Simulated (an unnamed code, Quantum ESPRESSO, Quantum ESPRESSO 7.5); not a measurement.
# 2H-HfBr2, 1 layer: response to a perpendicular field

Aim: how 2H-HfBr2, 1 layer screens a field along its normal, and what the field does to its bands.

Main program and level: Quantum ESPRESSO 7.5; plane-wave DFT, vdW-DF-cx, GBRV ultrasoft pseudopotentials made under PBE (geometry and cross-check by the unnamed code with PAW datasets; geometry under PBE).

## (1) The starting structure

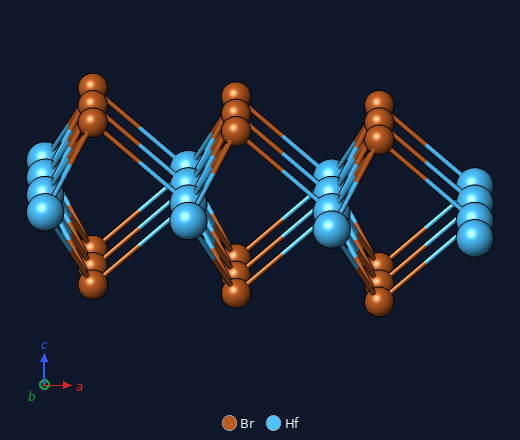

The cell as given, nearly edge on (bromine orange, hafnium blue). 3×3×1 cells are drawn. Bonds to atoms that aren't drawn are left out. Some periodic images of atoms are drawn too.

The cell holds 3 atoms: 2 Br and 1 Hf. Its edges and angles: a = 3.798 Å, b = 3.798 Å, c = 20.742 Å, α = 90.0°, β = 90.0°, γ = 120.0°. It derives from HfBr2. Vacuum lies along c.

This sheet is a model structure: its symmetry is held, and its stability is not tested here.

## (2) Geometry from the unnamed code

The geometry comes first, from a plane-wave PAW code, so that the later runs on this slab share one structure.

input.yaml reads:

```yaml
crystal:
  lattice:
    - [3.7983, 0.0, 0.0]
    - [-1.89915, 3.2894242912, 0.0]
    - [0.0, 0.0, 20.7415390523]
  atoms:
    - { symbol: Br, position: [0.3333333333, 0.6666666667, 0.4098056551] }
    - { symbol: Hf, position: [0.0, 0.0, 0.5] }
    - { symbol: Br, position: [0.3333333333, 0.6666666667, 0.5901943449] }
kpoints:
  mp_grid: { grid: [12, 12, 1] }
hamiltonian:
  xc: pbe
scf:
  occupations: { method: fermi_dirac, width: 0.05 }
  convergence: { dr2_threshold: 1.0e-08 }
efield:
  axis: 3
  dipole_correction: true
  ramp_position: 0.97
  ramp_width: 0.04
relax:
  f_tol: 0.01
  cell: { fix: [c, alpha, beta] }
output:
  write_potential: true
  write_density: true
  volumetric_format: npy
```

The run is started by

```sh
> dft run input.yaml --threads 4 --pin off --max-ram 8192MiB --backend cpu --events-out ev --progress --plain --runs-dir out
```

Numbers of over 12 decimals in the logs are rounded to 6 here.

The program printed:

```text
Warning: relax.cell: scf.convergence.dr2_threshold = 1e-8 eV is looser than the 3e-10 eV advised for a relaxation that steers and ends on the stress (1e-10 eV for each atom of the cell: 3). What an SCF threshold leaves in a stress goes as its square root, and in the free energy as the threshold itself, and one threshold admits the most on a small cell: [figures from the program's tests cut] Set scf.convergence.dr2_threshold to 3e-10 eV or tighter. The threshold is an SCF's pass mark: one that does not reach it within its budget of iterations ends unconverged, or closes short of it on a stop that the run arms, and scf.convergence.dr2_threshold's page says what that costs each kind of run
Engine: dft, aarch64-unknown-linux-gnu
Pseudopotentials: kind: paw
Pseudopotential: Br, paw, valence charge 7, recommended cutoff 420 eV (normal), Br.paw
Pseudopotential: Hf, paw, valence charge 26, recommended cutoff 420 eV (normal), Hf.paw
Functional definition: PBE
  parameter kappa = 0.804
  parameter beta = 0.066725
  exchange = pbe_x(kappa = kappa, mu = beta*pi^2/3)
  correlation = pbe_c(beta = beta)
Crystal: 3 atoms, lattice volume = 259.149 Å³
Basis set: ecut = 420 eV, 5109 PW (Γ), exchange–correlation on 54×54×288 points (8 copies of the dense FFT grid, shifted against one another)
Bands: 24, of which v1, the nominal top of the filled ones, is band 20 counted from 1 (19 counted from 0)
Symmetry: 6 space group operations
k-points: 19 of 144 (time reversal used)
Non-local potential: Br, projectors of the file, l = 0: 2, l = 1: 2, l = 2: 2
Non-local potential: Hf, projectors of the file, l = 0: 3, l = 1: 2, l = 2: 2, l = 3: 3
PAW form: soft (Blöchl's): semilocal exchange-correlation on the pseudo side does not see the compensation charge
PAW one-centre angular grid: Br, 110 points (default); XC on 64 Gauss nodes
PAW one-centre angular grid: Hf, 590 points (default); XC on 64 Gauss nodes
Initial density: superposition of atomic densities (neutral atoms: chi_scale 0, normalization atom), corrected by the library's trained network
Initial wavefunctions: pseudopotential atomic-orbital guess
Functional: x = pbe(κ = 0.804, μ = 0.219515), c = pbe(β = 0.066725)
SCF iter   1: F=—  HF=-21290.598489 eV  |F-HF|=—  |Δ(HF+E_count)|=         —  Δρ=1.99e-3  dr2=1.73e-2  ethr=1.77e-3  p=0.000 e·Å  D=4.80e-5 V/Å  ΔV_dip=-0.00 eV  dr2_dipole=1.93e-8  V_vac-E_F(+/−)=3.22/3.22 eV  ⟨swp⟩=7.4  Hψ=2253  notcnv=0
efield: sawtooth ramp at fractional position 0.9700 (set: `efield.ramp_position`, or a place that a band, a saddle search or an elastic batch's reference lends), width 0.0400; the density the first Hamiltonian is built on has a dipole p = 0.000 e·Å; the dipole correction subtracts the counter field D = 4.80e-5 V/Å, which shifts the + side's vacuum level by -0.00 eV against the − side's; the planar-averaged density in the ramp window peaks in size at 1.1e-5 e/Å³
preconditioner: auto → Resta (q_TF=auto, 1.998 Å⁻¹)  ε∞=2.2  [insulator: Δε(μ)=0.597 eV  Ē_g=11.817 eV  σ=0.050 eV  W_gap=0.99  n_scr=30 (ndim 8)  ℏωp=13.0 eV  f_vac=0.660  D(μ)=0.00/eV (n_scr^D=0)  ε∞_Penn≈2.2  vacuum switching on, ρ_ref=1.0e-2 e/Å³]
SCF iter   2: F=—  HF=-21290.598812 eV  |F-HF|=—  |Δ(HF+E_count)|=   3.23e-4  Δρ=1.00e-3  dr2=2.41e-3  ethr=4.33e-5  p=0.000 e·Å  D=1.10e-6 V/Å  ΔV_dip=-0.00 eV  dr2_dipole=1.51e-8  V_vac-E_F(+/−)=3.36/3.36 eV  ⟨swp⟩=2.1  Hψ=961  notcnv=0
SCF iter   3: F=—  HF=-21290.599880 eV  |F-HF|=—  |Δ(HF+E_count)|=   1.07e-3  Δρ=4.64e-4  dr2=6.36e-4  ethr=6.03e-6  p=0.000 e·Å  D=3.04e-5 V/Å  ΔV_dip=-0.00 eV  dr2_dipole=1.45e-8  V_vac-E_F(+/−)=3.36/3.36 eV  ⟨swp⟩=2.1  Hψ=715  notcnv=0
SCF iter   4: F=—  HF=-21290.600260 eV  |F-HF|=—  |Δ(HF+E_count)|=   3.80e-4  Δρ=1.23e-4  dr2=2.87e-5  ethr=1.59e-6  p=-0.000 e·Å  D=-1.30e-5 V/Å  ΔV_dip=0.00 eV  dr2_dipole=6.43e-9  V_vac-E_F(+/−)=3.39/3.38 eV  ⟨swp⟩=3.0  Hψ=901  notcnv=0
SCF iter   5: F=—  HF=-21290.600308 eV  |F-HF|=—  |Δ(HF+E_count)|=   4.86e-5  Δρ=4.64e-5  dr2=4.87e-6  ethr=7.18e-8  p=0.000 e·Å  D=1.19e-5 V/Å  ΔV_dip=-0.00 eV  dr2_dipole=5.13e-9  V_vac-E_F(+/−)=3.39/3.39 eV  ⟨swp⟩=2.3  Hψ=843  notcnv=0
SCF iter   6: F=—  HF=-21290.600391 eV  |F-HF|=—  |Δ(HF+E_count)|=   8.25e-5  Δρ=1.13e-5  dr2=3.20e-7  ethr=1.22e-8  p=-0.000 e·Å  D=-6.25e-6 V/Å  ΔV_dip=0.00 eV  dr2_dipole=1.29e-9  V_vac-E_F(+/−)=3.39/3.39 eV  ⟨swp⟩=2.0  Hψ=837  notcnv=0
SCF iter   7: F=—  HF=-21290.600391 eV  |F-HF|=—  |Δ(HF+E_count)|=   5.19e-7  Δρ=2.98e-6  dr2=3.72e-8  ethr=8.00e-10  p=0.000 e·Å  D=1.27e-5 V/Å  ΔV_dip=-0.00 eV  dr2_dipole=5.36e-9  V_vac-E_F(+/−)=3.39/3.39 eV  ⟨swp⟩=2.0  Hψ=583  notcnv=0
SCF iter   8: F=—  HF=-21290.600391 eV  |F-HF|=—  |Δ(HF+E_count)|=   7.11e-8  Δρ=1.65e-6  dr2=4.26e-8  ethr=2.50e-11  p=-0.000 e·Å  D=-1.98e-5 V/Å  ΔV_dip=0.00 eV  dr2_dipole=1.26e-8  V_vac-E_F(+/−)=3.39/3.39 eV  ⟨swp⟩=10.5  Hψ=3441  notcnv=0
SCF iter   9: F=-21290.600391 eV  HF=-21290.600391 eV  |F-HF|=1.58e-9  |Δ(HF+E_count)|=   7.21e-9  Δρ=4.46e-7  dr2=2.97e-10  ethr=2.50e-11  p=-0.000 e·Å  D=-5.66e-8 V/Å  ΔV_dip=0.00 eV  dr2_dipole=6.22e-13  V_vac-E_F(+/−)=3.39/3.39 eV  ⟨swp⟩=7.9  Hψ=3290  notcnv=0
SCF 1 converged in 9 iterations: F = -21290.600391 eV  dr2 = 2.97e-10
  greatest PAW one-centre occupation: 0.998 electrons in one spin orbital (limit 2), on the Hf atom at site 1 (counted from 0), in its partial waves of l = 3
relax step   1: F+E_penalty+E_count = -21290.60039132 eV  Δ(F+E_penalty+E_count) = +0.000e0 eV  max|allowed force component| = 8.273e-1 eV/Å  Δτ_max = 0.0000 Å  P = -2.899 GPa  Ω = 259.149 Å³  fix = [c, alpha, beta]  reactions: c -1.914 GPa  (9 SCF iters, accepted)
Crystal: 3 atoms, lattice volume = 234.284 Å³
Basis set: ecut = 420 eV, 4533 PW (Γ), exchange–correlation on 54×54×288 points (8 copies of the dense FFT grid, shifted against one another)
Initial density: handed on by an earlier stage of this run
Initial wavefunctions: those handed on with the density
iter 1 solved again at ethr=8.54e-4 eV; its pass at ethr=3.10e-3 eV (dr2=3.42e-1 eV) is discarded
SCF iter   1: F=—  HF=-21291.109803 eV  |F-HF|=—  |Δ(HF+E_count)|=         —  Δρ=5.72e-3  dr2=3.39e-1  ethr=8.54e-4  p=-0.000 e·Å  D=-3.48e-8 V/Å  ΔV_dip=0.00 eV  dr2_dipole=3.43e-11  V_vac-E_F(+/−)=3.50/3.50 eV  ⟨swp⟩=1.1  Hψ=3182  notcnv=0
[...]
SCF iter   9: F=-21291.080819 eV  HF=-21291.080819 eV  |F-HF|=5.70e-9  |Δ(HF+E_count)|=   2.02e-8  Δρ=3.02e-6  dr2=6.94e-9  ethr=2.50e-11  p=0.000 e·Å  D=9.29e-7 V/Å  ΔV_dip=-0.00 eV  dr2_dipole=1.50e-11  V_vac-E_F(+/−)=3.13/3.13 eV  ⟨swp⟩=8.8  Hψ=4016  notcnv=0
SCF 3 converged in 9 iterations: F = -21291.080819 eV  dr2 = 6.94e-9
relax step   3: F+E_penalty+E_count = -21291.08081860 eV  Δ(F+E_penalty+E_count) = -4.117e-2 eV  max|allowed force component| = 1.580e-1 eV/Å  Δτ_max = 0.1399 Å  P = +0.431 GPa  Ω = 210.838 Å³  energy of the carried Pulay correction = +1.690e-3 eV  fix = [c, alpha, beta]  reactions: c -0.457 GPa  (9 SCF iters, accepted)
[...]
relax step   4: F+E_penalty+E_count = -21291.11195763 eV  Δ(F+E_penalty+E_count) = -3.114e-2 eV  max|allowed force component| = 6.920e-4 eV/Å  Δτ_max = 0.0547 Å  P = -0.032 GPa  Ω = 220.164 Å³  energy of the carried Pulay correction = +1.337e-3 eV  fix = [c, alpha, beta]  reactions: c -0.003 GPa  (9 SCF iters, accepted)
Basis set: ecut = 420 eV, 4263 PW (Γ), exchange–correlation on 48×48×288 points (8 copies of the dense FFT grid, shifted against one another)
Initial wavefunctions: pseudopotential atomic-orbital guess (no wavefunctions were taken with the density)
iter 1 solved again at ethr=2.07e-7 eV; its pass at ethr=3.10e-3 eV (dr2=8.27e-5 eV) is discarded
SCF iter   1: F=—  HF=-21291.110465 eV  |F-HF|=—  |Δ(HF+E_count)|=         —  Δρ=5.62e-5  dr2=8.57e-7  ethr=2.07e-7  p=-0.000 e·Å  D=-8.30e-6 V/Å  ΔV_dip=0.00 eV  dr2_dipole=2.10e-9  V_vac-E_F(+/−)=3.03/3.03 eV  ⟨swp⟩=4.2  Hψ=4175  notcnv=0
efield: sawtooth ramp at fractional position 0.9700 (set: `efield.ramp_position`, or a place that a band, a saddle search or an elastic batch's reference lends), width 0.0400; the density the first Hamiltonian is built on has a dipole p = -0.000 e·Å; the dipole correction subtracts the counter field D = -8.30e-6 V/Å, which shifts the + side's vacuum level by +0.00 eV against the − side's; the planar-averaged density in the ramp window peaks in size at 2.2e-8 e/Å³
preconditioner: auto → none  [insulator: Δε(μ)=0.894 eV  Ē_g=12.263 eV  σ=0.050 eV  W_gap=1.00  n_scr=12 (ndim 8)  ℏωp=14.2 eV  f_vac=0.658  D(μ)=0.00/eV (n_scr^D=0)  ε∞_Penn≈2.3]
SCF iter   2: F=—  HF=-21291.110549 eV  |F-HF|=—  |Δ(HF+E_count)|=   8.40e-5  Δρ=4.04e-5  dr2=1.65e-6  ethr=2.14e-9  p=0.000 e·Å  D=2.11e-5 V/Å  ΔV_dip=-0.00 eV  dr2_dipole=1.29e-8  V_vac-E_F(+/−)=3.03/3.03 eV  ⟨swp⟩=3.2  Hψ=1060  notcnv=0
SCF iter   3: F=—  HF=-21291.110549 eV  |F-HF|=—  |Δ(HF+E_count)|=   1.86e-7  Δρ=1.89e-5  dr2=5.11e-7  ethr=2.14e-9  p=-0.000 e·Å  D=-3.97e-5 V/Å  ΔV_dip=0.00 eV  dr2_dipole=4.66e-8  V_vac-E_F(+/−)=3.03/3.03 eV  ⟨swp⟩=2.0  Hψ=836  notcnv=0
SCF iter   4: F=—  HF=-21291.110549 eV  |F-HF|=—  |Δ(HF+E_count)|=   3.79e-7  Δρ=1.07e-5  dr2=8.93e-7  ethr=1.28e-9  p=0.000 e·Å  D=8.27e-5 V/Å  ΔV_dip=-0.00 eV  dr2_dipole=1.99e-7  V_vac-E_F(+/−)=3.02/3.03 eV  ⟨swp⟩=2.1  Hψ=608  notcnv=0
SCF iter   5: F=—  HF=-21291.110549 eV  |F-HF|=—  |Δ(HF+E_count)|=   9.26e-8  Δρ=5.41e-6  dr2=7.64e-8  ethr=1.28e-9  p=-0.000 e·Å  D=-4.71e-6 V/Å  ΔV_dip=0.00 eV  dr2_dipole=7.36e-10  V_vac-E_F(+/−)=3.03/3.03 eV  ⟨swp⟩=2.0  Hψ=562  notcnv=0
SCF iter   6: F=-21291.110549 eV  HF=-21291.110549 eV  |F-HF|=1.19e-8  |Δ(HF+E_count)|=   9.32e-9  Δρ=3.09e-6  dr2=5.12e-9  ethr=2.50e-11  p=0.000 e·Å  D=4.53e-6 V/Å  ΔV_dip=-0.00 eV  dr2_dipole=5.38e-10  V_vac-E_F(+/−)=3.03/3.03 eV  ⟨swp⟩=8.9  Hψ=3777  notcnv=0
SCF 5 converged in 6 iterations: F = -21291.110549 eV  dr2 = 5.12e-9
relax step   5: F+E_penalty+E_count = -21291.11054928 eV  Δ(F+E_penalty+E_count) = +1.408e-3 eV  max|allowed force component| = 6.494e-4 eV/Å  Δτ_max = 0.0000 Å  P = -0.032 GPa  Ω = 220.164 Å³  fix = [c, alpha, beta]  reactions: c -0.002 GPa  stress off target by 4.78e-2 GPa on what of the cell is left free  SCF on the basis re-selected at this cell (its energy is not comparable with the rows above)  (6 SCF iters)
basis re-selected at this cell: Δ(F+E_penalty+E_count) = +1.408e-3 eV, ΔP = -0.000 GPa vs the last step (what re-selecting the basis moved, of the pressure what is left beyond the Pulay correction that the steps carried, after the strain that the cell walked since its last selection, with what the two solves' SCF thresholds leave and, on support functions, any second-order correction that the steps lacked; it is no measure of the basis error at this ecutwfc). The dense FFT grid was sized anew with the basis: this SCF ran on 24×24×144 points, the steps before it on 27×27×144, so part of this shift can come from that change (see relax.cell in the input reference). [rest of the remark cut]
WARN: The output density's exchange-correlation potential varies sharply where the density is thin. Do not read a vacuum level from v_tot or v_xc, or from such a field of the output density. On a cell that repeats whose density bears no net charge and no dipole along the vacuum's axis use v_es (v_loc + v_h of the components); under efield.dipole_correction with no amplitude use v_es + v_field, which holds any externa [...]
SCF converged after 6 iterations
Free energy (F): -21291.110549 eV
Harris-Foulkes:  -21291.110549 eV  (|F-HF|=1.19e-8)
Internal energy: -21291.110538 eV  (E = F + TS)
E sigma→0 (E₀):  -21291.110544 eV
Entropy (-TS):   -0.000012 eV (-0.004 meV/atom)
Fermi energy:    1.903001 eV
Dipole field:    D = -0.000025 V/Å  (p = -0.000031 e·Å, saw-weighted, corrected)
Work function:   Φ+ = 3.0258 eV   Φ− = 3.0253 eV
Levels:          The Fermi level and band energies are counted from a zero that moves with the ramp; work functions are not
--- Per-component energies (eV) ---
  E_band       = -573.344618
  E_kinetic    = 689.485592
  E_local      = -36737.176201  (includes V_loc(G=0)·N_el)
  E_nonlocal   = -1104.407090
  E_hartree    = 17823.265474
  E_xc         = -828.209665
  E_vxc        = -472.658786  (∫ρ·V_xc dr)
  E_paw        = -11418.925456  (= ΣΔE_a)
  E_vpaw       = 1404.880406  (= ΣTr[D̂ρ^β])
  E_aug_tail   = -0.000002  (compensation charges beyond the density's cutoff)
  E_efield     = 0.000000  (sawtooth field / dipole correction)
  E_vefield    = 0.000209  (∫n·V_field dr)
  E_ewald      = 10284.856810
  E_smearing   = -0.000012  (= −TS)
  E_closure    = 0.000000  (closes the sum)
  Σ components = -21291.110549   (vs F -21291.110549, Δ=0.00e0)
--- Forces (eV/Å), atoms counted from 1 ---
  atom   1  Br     0.00000000     0.00000000     0.00065214
  atom   2  Hf    -0.00000000     0.00000000    -0.00004120
  atom   3  Br     0.00000000     0.00000000    -0.00060281
  max |Σ_I F_I| component: 8.13e-6 eV/Å
--- Stress (GPa, compression-positive) ---
       -0.047808       0.000000       0.000000
        0.000000      -0.047808       0.000000
        0.000000       0.000000      -0.001686
  P = ⅓ Tr σ = -0.0324 GPa (-0.324 kbar)
--- Band table (eV; the first three rows and the last of 19) ---
  k-point 0: bands = [... 16 lower, -2.3463, -2.0713, -2.0713, 0.6975, 2.8112, 2.8112, 2.9956, 3.5550]
  k-point 1: bands = [... 16 lower, -2.3564, -2.3220, -2.1729, 0.7286, 2.6500, 2.8833, 3.3837, 3.4376]
  k-point 2: bands = [... 16 lower, -2.8987, -2.4278, -2.3911, 0.7370, 2.4509, 3.1234, 3.3719, 3.9418]
  k-point 18: bands = [... 16 lower, -4.2786, -4.1737, -3.4821, 1.5108, 3.5813, 3.7508, 4.2134, 5.2597]
--- Relaxed structure (4 steps of the walk, 4 accepted, 1 SCFs on fresh bases) ---
  F+E_penalty+E_count = -21291.11054928 eV   max|allowed force component| = 6.494e-4 eV/Å   (the final SCF, on the basis selected at the relaxed cell)
  cell:  # Å, volume = 220.1636 Å³
    - [3.500958, 0.0, 0]
    - [-1.750479, 3.031919, 0]
    - [0, 0, 20.7415390523]
  atoms:
    - { symbol: Br, position: [0.333333, 0.666667, 0.410932] }
    - { symbol: Hf, position: [0, -2.878355989888598e-17, 0.500000] }
    - { symbol: Br, position: [0.333333, 0.666667, 0.589068] }
```

Run time: 16 s. Hardware: 4 threads of Arm Neoverse V1, shared host; peak memory 0.55 GiB; 61 s of CPU time.

Relaxation path:

| step | energy less that of the first step (eV) | largest force component (eV/Å) | pressure (GPa) | volume (Å³) |
| --- | --- | --- | --- | --- |
| 1 | 0.0000 | 0.8274 | -2.90 | 259.15 |
| 2 | -0.4393 | 0.2745 | -0.44 | 234.28 |
| 3 | -0.4804 | 0.1580 | 0.43 | 210.84 |
| 4 | -0.5116 | 0.0007 | -0.03 | 220.16 |
| 5* | -0.5102 | 0.0006 | -0.03 | 220.16 |

Relaxation steps marked * repeat the geometry before them on a plane-wave basis chosen anew for their cell, so energy and pressure can jump there.

Forces are held to the 6 operations that the run works with; a distortion that breaks them can't arise in this run.

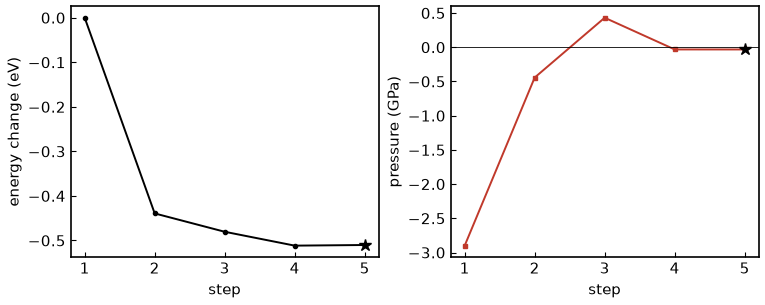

Energy and pressure along the relaxation. Stars mark steps on a basis chosen anew.

| cell as run | before | after | change |
| --- | --- | --- | --- |
| a (Å) | 3.798 | 3.501 | -7.8 % |
| b (Å) | 3.798 | 3.501 | -7.8 % |

The atoms that moved most (Å, along periodic axes as changes of fractional coordinates times the final cell, across vacuum about the mean position):

| atom | dx | dy | dz | length |
| --- | --- | --- | --- | --- |
| Br3 | 0.000 | 0.000 | -0.023 | 0.023 |
| Br1 | 0.000 | 0.000 | 0.023 | 0.023 |

The relaxed structure:

```cif
data_structure
_symmetry_space_group_name_H-M 'P 1'
_symmetry_Int_Tables_number 1
_cell_length_a 3.5010
_cell_length_b 3.5010
_cell_length_c 20.7415
_cell_angle_alpha 90.000
_cell_angle_beta 90.000
_cell_angle_gamma 120.000
_cell_volume 220.16
loop_
_atom_site_label
_atom_site_type_symbol
_atom_site_fract_x
_atom_site_fract_y
_atom_site_fract_z
_atom_site_occupancy
Br1 Br 0.33333 0.66667 0.41093 1
Hf2 Hf 0.00000 0.00000 0.50000 1
Br3 Br 0.33333 0.66667 0.58907 1
```

Numbers from this step:

```
free energy                                                      : -21291.1105 eV
Fermi energy                                                     : 1.903 eV
gap by band count                                                : 0.8936 eV
symmetry operations                                              : 6
dipole along the normal                                          : -3.07e-5 e·Å
vacuum level at the upper face over a Fermi level inside the gap : 3.026 eV
vacuum level at the lower face over a Fermi level inside the gap : 3.025 eV
```

(Continued in part 2 of 6.)

[Logs are printed without paths, hosts, clocks, repeated set-up lines and the standing remarks that a program may print on its own settings, such as how far it seeks lower states.]

[Hosts, paths, dates, database ids (printed as entryN), source tags and the programs' standing remarks are cut or masked in the printed files.]

[Maps of the electrostatic potential energy from the unnamed code leave out the sawtooth potential of an applied field or a dipole correction, so their vacuum need not be flat; planar profiles and work functions include it.]
